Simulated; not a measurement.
# Run report: Al, geometry relaxation

Al (Im-3m, 1 atom in the cell), computed with DFT, PBE, PAW with the program's default frozen-core files, scalar-relativistic, no spin polarisation.

The structure was built on a prototype by a generator; it need not be a known phase. It belongs to a series of runs on one base structure; here: cell relaxed at zero pressure. Figures and captions count atoms from 1; the log counts them from 0 in places.

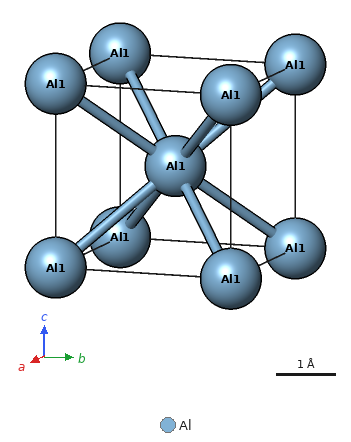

*The starting structure (ball-and-stick view of the cell 2 times as large as that of the calculation, set on its symmetry axes, seen slightly off an axis; atoms are numbered from 1 in the order of the input).*

Near neighbours in the crystal (not all of them lie inside the picture): Al has 8 Al at 2.78 Å.

## Input
```yaml
crystal:
  lattice:
    - [-1.603248608, 1.603248608, 1.603248608]
    - [1.603248608, -1.603248608, 1.603248608]
    - [1.603248608, 1.603248608, -1.603248608]
  atoms:
    - { symbol: Al, position: [0.0, 0.0, 0.0] }
kpoints:
  mp_grid: { grid: [18, 18, 18] }
scf:
  occupations: { method: fermi_dirac, width: 0.1 }
hamiltonian:
  xc: pbe
  pseudopotentials: { kind: paw }
output:
  forces: true
  stress: true
relax:
  f_tol: 0.005
  max_steps: 40
  cell: {}
```

Launch command:
```bash
dft run input.yaml --threads 1 --pin off --max-ram 2048MiB --backend cpu --events-out ev --progress --plain --runs-dir out
```

## What the program printed
```
Engine: dft, x86_64-unknown-linux-gnu
Pseudopotentials: kind: paw
Pseudopotential: Al, paw, valence charge 3, recommended cutoff 420 eV (normal), Al.paw
Functional definition: PBE
  parameter kappa = 0.804
  parameter beta = 0.06672455060314922
  exchange = pbe_x(kappa = kappa, mu = beta*pi^2/3)
  correlation = pbe_c(beta = beta)
Crystal: 1 atoms, lattice volume = 16.484 Å³
Basis set: ecut = 420 eV, 321 PW (Γ), exchange–correlation on 40×40×40 points (8 copies of the dense FFT grid, shifted against one another)
Bands: 6, of which v1, the nominal top of the filled ones, is band 2 counted from 1 (1 counted from 0)
Symmetry: 48 space group operations
Space group: Im-3m (ITA 229), of the structure as read, at distance tolerance 2.5e-5 Å
k-points: 195 of 5832
Non-local potential: Al, projectors of the file, l = 0: 2, l = 1: 2, l = 2: 1
PAW form: soft (Blöchl's): semilocal exchange-correlation on the pseudo side does not see the compensation charge
PAW one-centre angular grid: Al, 110 points (default); XC on 64 Gauss nodes
Initial density: superposition of atomic densities (neutral atoms: chi_scale 0, normalization atom), corrected by the library's trained network
Initial wavefunctions: pseudopotential atomic-orbital guess
Functional: x = pbe(κ = 0.804, μ = 0.2195149727645171), c = pbe(β = 0.06672455060314922)
SCF iter   1: F=—  HF=-537.412182 eV  |F-HF|=—  |Δ(HF+E_count)|=         —  Δρ=5.90e-4  dr2=3.89e-5  ethr=1.77e-3  ⟨swp⟩=4.6  Hψ=10154  notcnv=0
preconditioner: auto → none  [metal: Δε(μ)=0.031 eV  Ē_g=13.240 eV  σ=0.100 eV  W_gap=0.08  n_scr=0 (ndim 8)  ℏωp=15.8 eV  f_vac=0.000  D(μ)=0.39/eV (n_scr^D=0)]
SCF iter   2: F=—  HF=-537.412189 eV  |F-HF|=—  |Δ(HF+E_count)|=   7.02e-6  Δρ=2.89e-4  dr2=8.99e-6  ethr=1.30e-6  ⟨swp⟩=1.8  Hψ=2930  notcnv=0
iter 3 did not close the SCF: its close was put off for the readings that it lacked (scf_convergence_deferred on its scf_iter line)
SCF iter   3: F=-537.412192 eV  HF=-537.412192 eV  |F-HF|=6.70e-10  |Δ(HF+E_count)|=   3.31e-6  Δρ=1.07e-5  dr2=1.29e-8  ethr=3.00e-7  ⟨swp⟩=2.0  Hψ=1426  notcnv=0
iter 4 did not close the SCF: its close was put off for the readings that it lacked (scf_convergence_deferred on its scf_iter line)
SCF iter   4: F=-537.412192 eV  HF=-537.412192 eV  |F-HF|=6.64e-10  |Δ(HF+E_count)|=  2.94e-10  Δρ=2.46e-6  dr2=2.82e-10  ethr=4.31e-10  ⟨swp⟩=2.0  Hψ=1412  notcnv=0
iter 5 did not close the SCF: its close was put off for the readings that it lacked (scf_convergence_deferred on its scf_iter line)
SCF iter   5: F=-537.412192 eV  HF=-537.412192 eV  |F-HF|=4.55e-12  |Δ(HF+E_count)|=  6.83e-10  Δρ=2.14e-7  dr2=2.19e-12  ethr=9.42e-12  ⟨swp⟩=2.0  Hψ=1430  notcnv=0
SCF iter   6: F=-537.412192 eV  HF=-537.412192 eV  |F-HF|=2.27e-13  |Δ(HF+E_count)|=  5.12e-12  Δρ=8.23e-9  dr2=3.44e-15  ethr=1.00e-12  ⟨swp⟩=1.0  Hψ=2837  notcnv=0
SCF 1 converged in 6 iterations: F = -537.412192 eV  dr2 = 3.44e-15
  greatest PAW one-centre occupation: 0.462 electrons in one spin orbital (limit 2), on the Al atom at site 0 (counted from 0), in its partial waves of l = 0
relax step   1: F+E_penalty+E_count = -537.41219205 eV  Δ(F+E_penalty+E_count) = +0.000e0 eV  max|allowed force component| = 0.000e0 eV/Å  Δτ_max = 0.0000 Å  P = +1.968 GPa  Ω = 16.484 Å³  (6 SCF iters, dr2 threshold 1.00e-7 eV, accepted)
Crystal: 1 atoms, lattice volume = 16.939 Å³
Initial density: handed on by an earlier stage of this run
Initial wavefunctions: those handed on with the density
iter 1 solved again at ethr=2.93e-6 eV; its pass at ethr=3.10e-3 eV (dr2=8.78e-5 eV) is discarded
SCF iter   1: F=—  HF=-537.414787 eV  |F-HF|=—  |Δ(HF+E_count)|=         —  Δρ=7.00e-4  dr2=9.73e-5  ethr=2.93e-6  ⟨swp⟩=2.4  Hψ=11821  notcnv=0
preconditioner: auto → none  [metal: Δε(μ)=0.076 eV  Ē_g=13.007 eV  σ=0.100 eV  W_gap=0.18  n_scr=0 (ndim 8)  ℏωp=15.6 eV  f_vac=0.000  D(μ)=0.39/eV (n_scr^D=0)]
SCF iter   2: F=—  HF=-537.414714 eV  |F-HF|=—  |Δ(HF+E_count)|=   7.28e-5  Δρ=3.36e-4  dr2=2.22e-5  ethr=2.93e-6  ⟨swp⟩=1.0  Hψ=1170  notcnv=0
SCF iter   3: F=-537.414689 eV  HF=-537.414689 eV  |F-HF|=1.99e-9  |Δ(HF+E_count)|=   2.48e-5  Δρ=4.99e-6  dr2=2.42e-9  ethr=3.33e-9  ⟨swp⟩=3.0  Hψ=3529  notcnv=0
SCF 2 converged in 3 iterations: F = -537.414689 eV  dr2 = 2.42e-9
relax step   2: F+E_penalty+E_count = -537.41468923 eV  Δ(F+E_penalty+E_count) = -2.497e-3 eV  max|allowed force component| = 0.000e0 eV/Å  Δτ_max = 0.0000 Å  P = -0.038 GPa  Ω = 16.939 Å³  energy of the carried Pulay correction = -1.748e-4 eV  (3 SCF iters, dr2 threshold 1.00e-7 eV, accepted)
Initial wavefunctions: pseudopotential atomic-orbital guess (no wavefunctions were taken with the density)
iter 1 solved again at ethr=5.83e-10 eV; its pass at ethr=3.10e-3 eV (dr2=1.75e-8 eV) is discarded
SCF iter   1: F=—  HF=-537.414883 eV  |F-HF|=—  |Δ(HF+E_count)|=         —  Δρ=2.43e-5  dr2=1.08e-8  ethr=5.83e-10  ⟨swp⟩=3.2  Hψ=13948  notcnv=0
preconditioner: auto → none  [metal: Δε(μ)=0.076 eV  Ē_g=13.006 eV  σ=0.100 eV  W_gap=0.18  n_scr=0 (ndim 8)  ℏωp=15.6 eV  f_vac=0.000  D(μ)=0.39/eV (n_scr^D=0)]
SCF iter   2: F=—  HF=-537.414891 eV  |F-HF|=—  |Δ(HF+E_count)|=   7.30e-6  Δρ=1.20e-5  dr2=2.58e-9  ethr=3.61e-10  ⟨swp⟩=2.0  Hψ=1464  notcnv=0
SCF iter   3: F=—  HF=-537.414891 eV  |F-HF|=—  |Δ(HF+E_count)|=   2.71e-8  Δρ=6.11e-7  dr2=3.96e-11  ethr=8.59e-11  ⟨swp⟩=2.0  Hψ=1466  notcnv=0
SCF iter   4: F=—  HF=-537.414891 eV  |F-HF|=—  |Δ(HF+E_count)|=  2.16e-11  Δρ=3.51e-7  dr2=1.60e-11  ethr=1.00e-12  ⟨swp⟩=4.0  Hψ=2684  notcnv=0
SCF iter   5: F=-537.414891 eV  HF=-537.414891 eV  |F-HF|=3.41e-13  |Δ(HF+E_count)|=  3.52e-12  Δρ=2.43e-8  dr2=2.01e-14  ethr=1.00e-12  ⟨swp⟩=4.0  Hψ=2675  notcnv=0
SCF 3 converged in 5 iterations: F = -537.414891 eV  dr2 = 2.01e-14
relax step   3: F+E_penalty+E_count = -537.41489078 eV  Δ(F+E_penalty+E_count) = -2.016e-4 eV  max|allowed force component| = 0.000e0 eV/Å  Δτ_max = 0.0000 Å  P = -0.019 GPa  Ω = 16.939 Å³  stress off target by 1.86e-2 GPa  SCF on the basis re-selected at this cell (its energy is not comparable with the rows above)  (5 SCF iters)
```

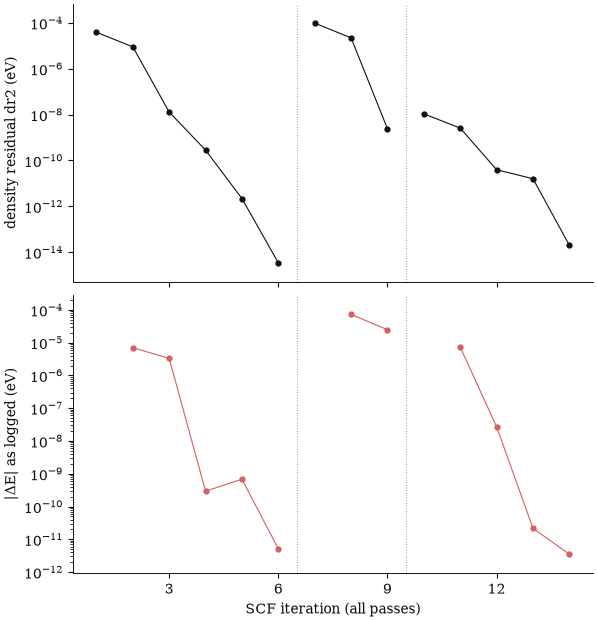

*Convergence of the self-consistent field: density residual dr2 and size of the energy change against the SCF iteration. The dotted lines part the SCF passes of the relaxation: geometry steps, rejected trials and re-solves on a re-selected basis.*

The passes take 6, 3 and 5 iterations.

```
basis re-selected at this cell: Δ(F+E_penalty+E_count) = -2.016e-4 eV, ΔP = +0.019 GPa vs the last step (what re-selecting the basis moved, of the pressure what is left beyond the Pulay correction that the steps carried, after the strain that the cell walked since its last selection, with what the two solves' SCF thresholds leave and, on support functions, any second-order correction that the steps lacked; it is no measure of the basis error at this ecutwfc). This SCF's stress stands 1.86e-2 GPa from its target on what of the cell is left free (relax.cell.stress_tol is 5.00e-2 GPa) and its largest allowed force component is 0.00e0 eV/Å (relax.f_tol is 5.00e-3 eV/Å): within both
SCF converged after 5 iterations
Free energy (F): -537.414891 eV
Harris-Foulkes:  -537.414891 eV  (|F-HF|=3.41e-13)
Internal energy: -537.401745 eV  (E = F + TS)
E sigma→0 (E₀):  -537.408318 eV
Entropy (-TS):   -0.013146 eV (-13.146 meV/atom)
Fermi energy:    7.677343 eV
--- Per-component energies (eV) ---
  E_band       = 10.046964
  E_kinetic    = 22.310167
  E_local      = 9.499121  (includes V_loc(G=0)·N_el)
  E_nonlocal   = 10.469730
  E_hartree    = 0.061149
  E_xc         = -39.560113
  E_vxc        = -28.716991  (∫ρ·V_xc dr)
  E_paw        = -467.302660  (= ΣΔE_a)
  E_vpaw       = -3.637358  (= ΣTr[D̂ρ^β])
  E_aug_tail   = -0.000002  (compensation charges beyond the density's cutoff)
  E_ewald      = -72.879136
  E_smearing   = -0.013146  (= −TS)
  E_closure    = 0.000000  (closes the sum)
  Σ components = -537.414891   (vs F -537.414891, Δ=0.00e0)
--- Forces (eV/Å), atoms counted from 1 ---
  atom   1  Al     0.00000000    -0.00000000    -0.00000000
  max |Σ_I F_I| component: 1.36e-32 eV/Å
--- Stress (GPa, compression-positive) ---
       -0.018605      -0.000000       0.000000
        0.000000      -0.018605       0.000000
       -0.000000      -0.000000      -0.018605
  P = ⅓ Tr σ = -0.0186 GPa (-0.186 kbar)
--- Relaxed structure (2 steps of the walk, 2 accepted, 1 SCFs on fresh bases) ---
  F+E_penalty+E_count = -537.41489078 eV   max|allowed force component| = 0.000e0 eV/Å   (the final SCF, on the basis selected at the relaxed cell)
  cell:  # Å, volume = 16.9388 Å³
    - [-1.6178603040964614, 1.6178603040964614, 1.6178603040964614]
    - [1.6178603040964614, -1.6178603040964614, 1.6178603040964614]
    - [1.6178603040964614, 1.6178603040964614, -1.6178603040964614]
  atoms:
    - { symbol: Al, position: [0.0, 0.0, 0.0] }
```

## Trajectory as extended XYZ (Å, eV, eV/Å), 3 frames, from step=1 to step=3
```
1
Lattice="-1.6032 1.6032 1.6032 1.6032 -1.6032 1.6032 1.6032 1.6032 -1.6032" Properties=species:S:1:pos:R:3:forces:R:3 step=1 energy=-537.41219 pressure_GPa=1.97
Al    0.0000    0.0000    0.0000    0.0000   0.0000   0.0000
1
Lattice="-1.6179 1.6179 1.6179 1.6179 -1.6179 1.6179 1.6179 1.6179 -1.6179" Properties=species:S:1:pos:R:3:forces:R:3 step=2 energy=-537.41469 pressure_GPa=-0.04
Al    0.0000    0.0000    0.0000    0.0000   0.0000   0.0000
1
Lattice="-1.6179 1.6179 1.6179 1.6179 -1.6179 1.6179 1.6179 1.6179 -1.6179" Properties=species:S:1:pos:R:3:forces:R:3 step=3 energy=-537.41489 pressure_GPa=-0.02
Al    0.0000    0.0000    0.0000    0.0000   0.0000   0.0000
```

## Results in brief

| quantity | value |
| --- | --- |
| outcome | converged |
| space group (tolerance 0.01 Å) | Im-3m (229) |
| electrons treated | 3 |
| free energy | −537.4149 eV |
| Fermi energy | 7.677 eV |
| pressure | −0.02 GPa |
| final volume | 16.94 Å³ |
| largest force (length of the vector) at the end | under 0.001 eV/Å |
| final cell | a = 2.802 Å, b = 2.802 Å, c = 2.802 Å, α = 109.47°, β = 109.47°, γ = 109.47° |
| hardware | 1 thread of Intel Xeon (Sapphire Rapids), 64 GiB of memory available, shared host |
| wall time | 2.8 s |
| peak memory | 0.34 GiB |
